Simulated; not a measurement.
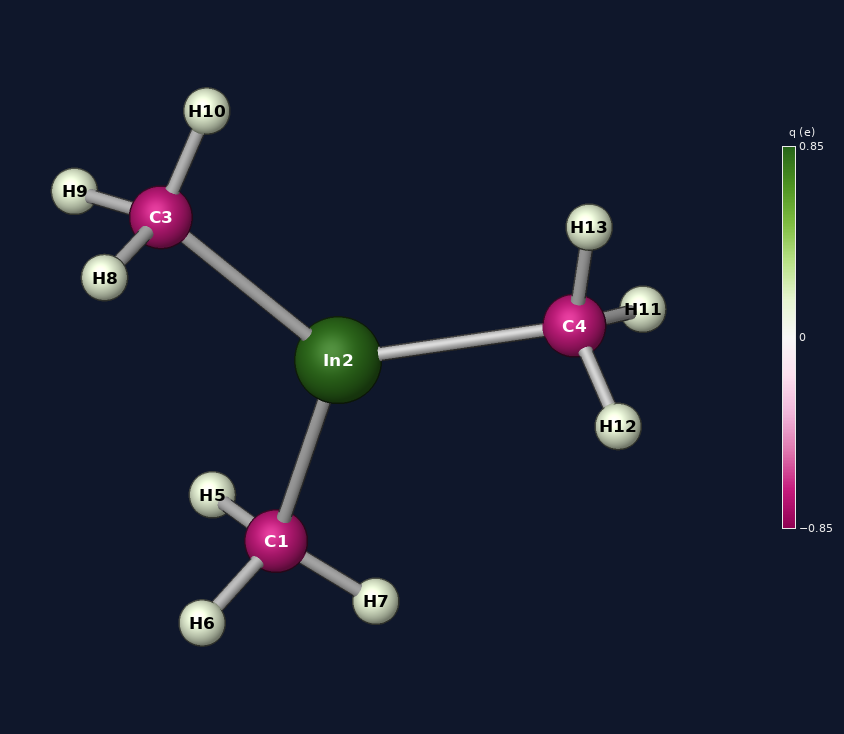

Atoms are coloured by their Mulliken charges. The computed structure is the end point of a PBE0-D4/def2-TZVP optimisation. No frequency run is at hand to confirm it as a minimum. Method: RKS PBE0-D4/def2-TZVP, core potentials on In.

Give the Mulliken charges atom by atom.

```
atom  value (e)
  C1      −0.70
 In2       0.82
  C3      −0.69
  C4      −0.68
  H5       0.14
  H6       0.14
  H7       0.14
  H8       0.13
  H9       0.14
 H10       0.14
 H11       0.14
 H12       0.14
 H13       0.14
```

Mulliken values depend strongly on the basis set and can even reverse the polarity of a bond.

Run time: the PBE0-D4/def2-TZVP relaxation behind this (13 atoms in its input) needed 47 s on 5 threads of AMD EPYC 7R13. The host was shared, so the time is rough. The program was a development build.
